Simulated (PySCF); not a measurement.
**Atomic calculation for Ti⁻**

- system: Ti⁻, configuration 1s2 2s2 2p6 3s2 3p6 3d3 4s2, multiplicity 4.
- method: unrestricted HF, aug-cc-pwCVTZ, non-relativistic, point nucleus (PySCF)

The input:
```python
from pyscf import gto, scf, dft, mp, cc
import basis_set_exchange as bse
mol = gto.M(atom="Ti 0 0 0", charge=-1, spin=3, symmetry="D2h",
            basis=gto.basis.parse(bse.get_basis("aug-cc-pwCVTZ", elements=["Ti"], fmt="nwchem")))
mf = scf.UHF(mol)
mf.irrep_nelec = {'Ag': (4, 4), 'B1g': (1, 0), 'B2g': (1, 0), 'B3g': (1, 0), 'B1u': (2, 2), 'B2u': (2, 2), 'B3u': (2, 2)}
mf.kernel()
```

The script is an equivalent of what the driver set up; the driver started from orbitals of its own, so the log can be shorter than this script's would be, and it computed the properties (radii, ⟨L²⟩, response) afterwards. It held the occupations shell by shell, which the script's counts by irreducible representation don't always enforce.

Hardware: 1 CPU thread, shared host.

The program's output (extracts):
```
damping factor = 0
level_shift factor = 0
DIIS = <class 'pyscf.scf.diis.CDIIS'>
diis_start_cycle = 1
diis_space = 10
diis_damp = 0
SCF conv_tol = 1e-09
SCF conv_tol_grad = None
number electrons alpha = 13  beta = 10
cycle= 1 E= -848.383933482573  delta_E= -0.00577  |g|= 0.0284  |ddm|= 0.0393
cycle= 2 E= -848.38413936367  delta_E= -0.000206  |g|= 0.00611  |ddm|= 0.0116
cycle= 3 E= -848.384150948656  delta_E= -1.16e-05  |g|= 0.00131  |ddm|= 0.0212
cycle= 4 E= -848.38415182116  delta_E= -8.73e-07  |g|= 0.000505  |ddm|= 0.00374
cycle= 5 E= -848.384152165756  delta_E= -3.45e-07  |g|= 0.000126  |ddm|= 0.00468
cycle= 6 E= -848.384152211574  delta_E= -4.58e-08  |g|= 2.65e-05  |ddm|= 0.00162
cycle= 7 E= -848.384152217897  delta_E= -6.32e-09  |g|= 1.59e-05  |ddm|= 0.0016
cycle= 8 E= -848.384152222739  delta_E= -4.84e-09  |g|= 7.77e-06  |ddm|= 0.00328
cycle= 9 E= -848.384152224394  delta_E= -1.65e-09  |g|= 1.57e-06  |ddm|= 0.00401
cycle= 10 E= -848.384152224453  delta_E= -5.92e-11  |g|= 2.54e-07  |ddm|= 0.00113
converged SCF energy = -848.384152224453  <S^2> = 4.1539054  2S+1 = 4.1970968
```

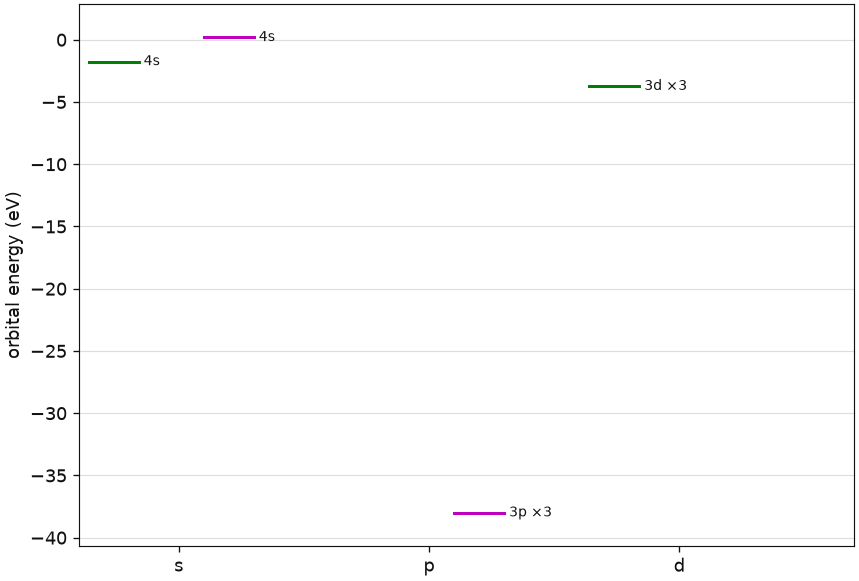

Orbital energies of the mean field, from the top down to −38.0 eV, by angular momentum, α spin at the left of each column and β at the right; ×n counts the orbitals under one label. The highest filled orbital is 4s β at 0.178 eV, the lowest empty one p β at 2.61 eV. A filled level above zero isn't a property of the atom (see the remarks).

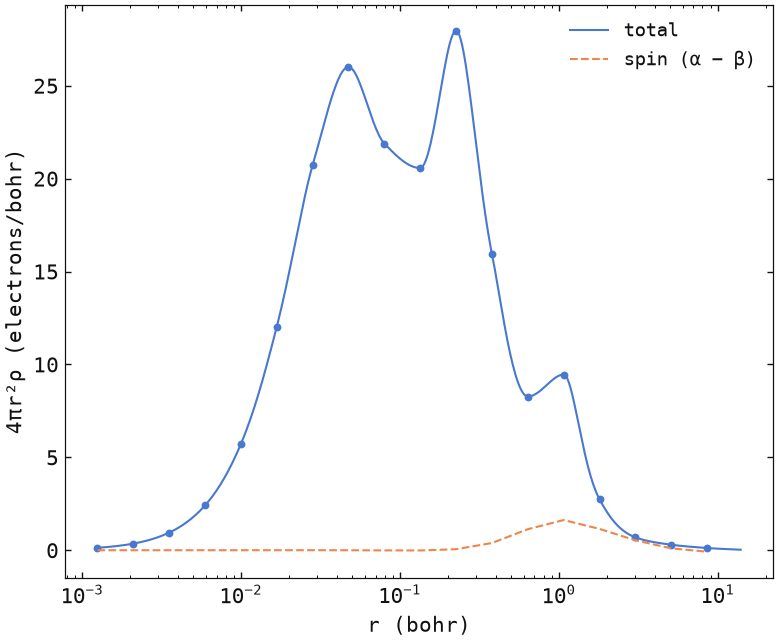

Spherically averaged radial density 4πr²ρ of the mean field and its spin part; markers are the stored points, which are sparse, and the line is a monotone interpolation between them. The largest stored value is 28.0 electrons/bohr at r = 0.23 bohr. Root-mean-square radii of the shells: 2p 0.321, 2s 0.353, 3s 1.10, 3p 1.20, 3d 2.01, 4s 7.05 bohr. That of 4s is set by the basis, since the level lies above zero.

Results in brief:

```tsv
quantity	value
outcome	converged; a filled orbital lies above zero
total energy	−848.384152 hartree
kinetic energy	848.384605 hartree
−E/T (1 by the virial theorem at the basis-set limit)	1.0000
⟨S²⟩	4.154
⟨L²⟩	12.04
SCF iterations	10
CPU time	8.2 s (integrals apart)
```

Remarks:

The highest filled orbital (4s, 0.178 eV) lies above zero. Hartree–Fock in this basis doesn't bind the extra electron, and only the finite basis holds it.
